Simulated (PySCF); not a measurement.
**Run report: C4H10Te, geometry relaxation**

C4H10Te, SMILES CC[Te]CC, computed with PBE0-D3(BJ)/def2-SVP geometry optimisation, gas phase (PySCF 2.14.0).

It belongs to a series of runs on one base structure; here: ligand (both): Me to Et.

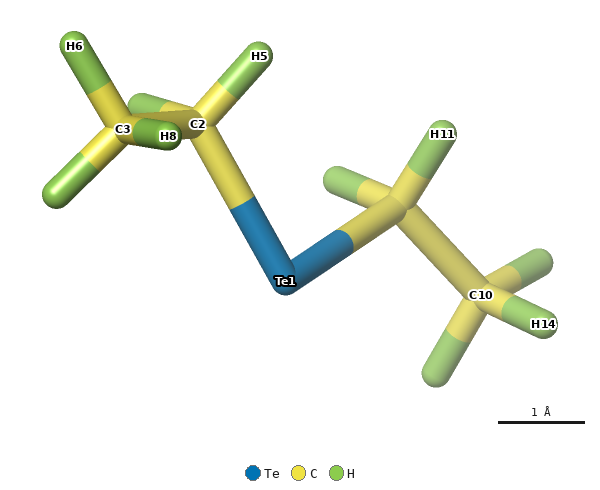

Fig. 1: The structure as given in the input (stick view, seen at a tilt; atoms are numbered from 1 in the order of the input). Bond lengths as drawn: C–C 1.48 to 1.53 Å, C–H 1.05 to 1.14 Å and C–Te 2.11 to 2.26 Å.

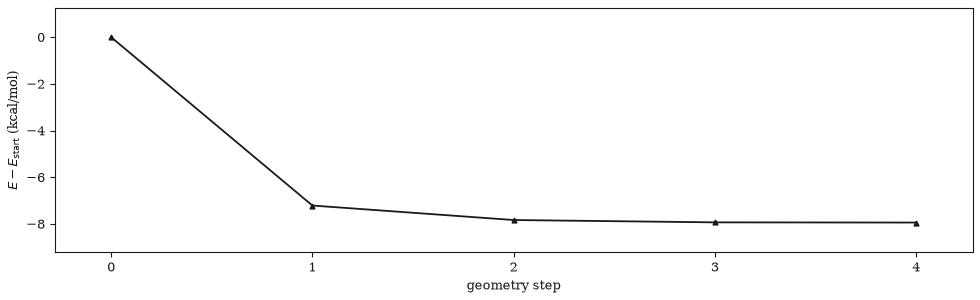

Fig. 2: Progress of the relaxation, step by step (steps are counted from 0).

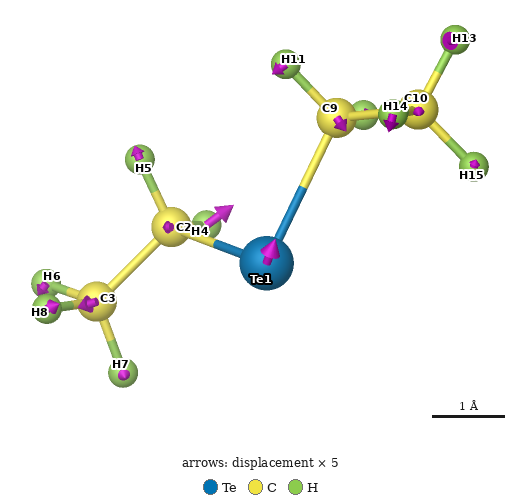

Fig. 3: The starting structure with the displacements as pink arrows, magnified 5 times (ball-and-stick view, seen at a tilt). The two geometries are laid on each other by the best rigid fit. The largest move after the best rigid fit is that of H4, 0.097 Å. Largest moves by element: H 0.097 Å, Te 0.081 Å, C 0.064 Å. Distances before and after: Te1–C9 2.263 → 2.169 Å, Te1–C2 2.113 → 2.170 Å, C9–H11 1.047 → 1.099 Å, C2–H5 1.065 → 1.100 Å. Among the angles that change: C3–C2–H4 105.7° → 111.5°, H6–C3–H8 102.0° → 107.7°, H13–C10–H14 102.2° → 107.4°. The energy falls by 7.94 kcal/mol in 4 geometry steps. Largest force component: 2.5 eV/Å at the start, 0.018 eV/Å at the end. (Atoms are counted from 1 in the order of the input.)

The input and output of the run follow.

**The input**
```
{"job": {"xc": "PBE0", "basis": "def2-SVP", "d3": "d3bj", "grid": 1, "maxiter": 40, "shake": 0.03, "kind": "geom"}, "charge": 0, "multiplicity": 1}
Te     0.065090    -0.127760    -1.176500
C      1.553160    -0.058450     0.322420
C      2.882730     0.125010    -0.306900
H      1.613470    -0.977450     0.863830
H      1.344400     0.745040     0.989460
H      3.694230     0.139110     0.489670
H      3.190430    -0.677220    -0.980270
H      3.055070     1.092730    -0.831520
C     -1.572910    -0.019560     0.381390
C     -2.953530    -0.069760    -0.270150
H     -1.466230     0.851530     0.953150
H     -1.403960    -0.899460     0.984420
H     -3.795410    -0.019450     0.446110
H     -3.145180     0.810880    -0.921310
H     -3.094130    -0.991300    -0.899790
```

The first line tells a small driver script what to run in PySCF; the rest is the geometry in Å.

Launch command:
```bash
OMP_NUM_THREADS=1 python <driver script> task.json out
```

**Output**
```
step   0  E = -426.14774843  max force = 0.049021
step   1  E = -426.15923977  max force = 0.011665
step   2  E = -426.16022841  max force = 0.004342
step   3  E = -426.16038779  max force = 0.001174
step   4  E = -426.16040178  max force = 0.000340
optimisation converged
```

**Trajectory as extended XYZ (Å, eV, eV/Å), 5 frames, from step=0 to step=4**
```
15
Properties=species:S:1:pos:R:3:forces:R:3 step=0 energy=-11596.07088
Te    0.0651   -0.1278   -1.1765   -1.4440   0.1435   0.4994
C     1.5532   -0.0585    0.3224    0.5179  -0.1378  -0.8455
C     2.8827    0.1250   -0.3069    2.5207   1.0299   0.5306
H     1.6135   -0.9775    0.8638   -0.4694  -0.9949   0.6747
H     1.3444    0.7450    0.9895   -0.4174   0.9021   0.7956
H     3.6942    0.1391    0.4897   -0.7078  -0.1115  -0.5377
H     3.1904   -0.6772   -0.9803   -0.1573  -0.2776  -0.3057
H     3.0551    1.0927   -0.8315   -0.4518  -0.3491   0.0169
C    -1.5729   -0.0196    0.3814   -0.5648  -1.4530  -2.3187
C    -2.9535   -0.0698   -0.2702   -0.1924  -0.0704  -0.7028
H    -1.4662    0.8515    0.9532    0.5190   1.7029   1.0136
H    -1.4040   -0.8995    0.9844    0.1556  -0.4622   0.4646
H    -3.7954   -0.0194    0.4461    0.2995  -0.2569   0.2376
H    -3.1452    0.8109   -0.9213    0.3029  -0.2782   0.0173
H    -3.0941   -0.9913   -0.8998    0.0894   0.6132   0.4600
15
Properties=species:S:1:pos:R:3:forces:R:3 step=1 energy=-11596.38358
Te   -0.0390   -0.1122   -1.1323    0.5999   0.0577  -0.1962
C     1.5697   -0.0650    0.3488    0.1863  -0.0050  -0.2220
C     2.9278    0.1365   -0.3024    0.3307   0.0586   0.0871
H     1.5531   -1.0116    0.9100   -0.1260   0.0083  -0.0442
H     1.3437    0.7543    1.0458   -0.0816   0.0256  -0.0161
H     3.7370    0.1376    0.4527   -0.1734  -0.0516   0.0359
H     3.1849   -0.6637   -1.0151   -0.1278  -0.0010  -0.0196
H     3.0214    1.0984   -0.8319   -0.1963  -0.0353  -0.0398
C    -1.5821   -0.0312    0.3429   -0.0848  -0.1481   0.0911
C    -2.9524   -0.0719   -0.2940   -0.2803   0.2143   0.0482
H    -1.4211    0.8887    0.9225   -0.0505  -0.0593   0.0879
H    -1.3983   -0.9140    0.9710   -0.1375   0.1071   0.1968
H    -3.7459   -0.0309    0.4722    0.0553  -0.0733   0.0026
H    -3.1232    0.7923   -0.9576    0.0703  -0.0395  -0.0093
H    -3.1083   -0.9834   -0.8887    0.0156  -0.0585  -0.0024
15
Properties=species:S:1:pos:R:3:forces:R:3 step=2 energy=-11596.41048
Te    0.0042   -0.1042   -1.1459   -0.1742   0.0329   0.1578
C     1.5912   -0.0638    0.3341    0.0196   0.0075   0.1163
C     2.9551    0.1389   -0.3010   -0.0418  -0.0610  -0.0355
H     1.5408   -1.0133    0.8926    0.0080   0.0880  -0.0642
H     1.3445    0.7568    1.0286    0.0265  -0.0692  -0.0665
H     3.7464    0.1359    0.4641    0.0106  -0.0078   0.0626
H     3.1971   -0.6619   -1.0192   -0.0247   0.0253   0.0190
H     3.0193    1.0988   -0.8344   -0.0301   0.0179  -0.0261
C    -1.5952   -0.0383    0.3500    0.2233   0.0090  -0.0824
C    -2.9647   -0.0700   -0.2939   -0.0203   0.1006   0.0107
H    -1.4428    0.8828    0.9385    0.0078  -0.1262  -0.0662
H    -1.4368   -0.9107    1.0021   -0.0005   0.0647   0.0145
H    -3.7542   -0.0324    0.4746    0.0057  -0.0127   0.0048
H    -3.1196    0.7900   -0.9636    0.0002   0.0037  -0.0068
H    -3.1181   -0.9847   -0.8824   -0.0101  -0.0727  -0.0381
15
Properties=species:S:1:pos:R:3:forces:R:3 step=3 energy=-11596.41482
Te   -0.0005   -0.0990   -1.1433   -0.0466   0.0095  -0.0255
C     1.5817   -0.0598    0.3354   -0.0067   0.0061   0.0604
C     2.9428    0.1374   -0.3001    0.0061  -0.0105  -0.0048
H     1.5283   -1.0065    0.8929    0.0020   0.0100  -0.0085
H     1.3365    0.7611    1.0263    0.0123  -0.0116  -0.0108
H     3.7319    0.1345    0.4692    0.0068   0.0064  -0.0031
H     3.1790   -0.6657   -1.0159    0.0065   0.0040   0.0050
H     3.0024    1.0959   -0.8381    0.0098  -0.0007  -0.0045
C    -1.5799   -0.0425    0.3456    0.0512  -0.0057  -0.0400
C    -2.9530   -0.0686   -0.2941   -0.0182   0.0052   0.0167
H    -1.4236    0.8737    0.9345   -0.0074  -0.0214  -0.0027
H    -1.4213   -0.9117    1.0002   -0.0159   0.0109   0.0193
H    -3.7388   -0.0332    0.4781   -0.0038  -0.0045  -0.0037
H    -3.1084    0.7930   -0.9619    0.0031  -0.0006   0.0005
H    -3.1100   -0.9847   -0.8846    0.0007   0.0030   0.0016
15
Properties=species:S:1:pos:R:3:forces:R:3 step=4 energy=-11596.41520
Te   -0.0032   -0.0941   -1.1466    0.0120   0.0044   0.0004
C     1.5817   -0.0545    0.3352   -0.0036   0.0068  -0.0011
C     2.9448    0.1359   -0.2997   -0.0039  -0.0025  -0.0015
H     1.5257   -0.9991    0.8949   -0.0074  -0.0078  -0.0014
H     1.3395    0.7688    1.0231    0.0008   0.0059  -0.0003
H     3.7332    0.1346    0.4706   -0.0010   0.0056  -0.0031
H     3.1803   -0.6710   -1.0111    0.0033  -0.0035   0.0013
H     3.0090    1.0914   -0.8425    0.0042  -0.0020  -0.0008
C    -1.5793   -0.0460    0.3429    0.0041  -0.0132  -0.0175
C    -2.9550   -0.0690   -0.2927   -0.0037  -0.0024   0.0044
H    -1.4233    0.8669    0.9354   -0.0008   0.0068   0.0087
H    -1.4219   -0.9160    0.9966   -0.0060  -0.0010   0.0100
H    -3.7392   -0.0373    0.4812    0.0019  -0.0019  -0.0001
H    -3.1115    0.7955   -0.9565   -0.0001  -0.0003   0.0001
H    -3.1136   -0.9824   -0.8869    0.0000   0.0051   0.0010
```

**Summary**

```csv
quantity,value
outcome,converged
total energy,−426.160402 hartree
dipole moment,1.41 D
point group,C1
hardware,"1 CPU thread, shared host"
wall time,72 s
peak memory,0.47 GiB
```

Hardware: one thread of Arm Neoverse N1. The machine was shared with other jobs.
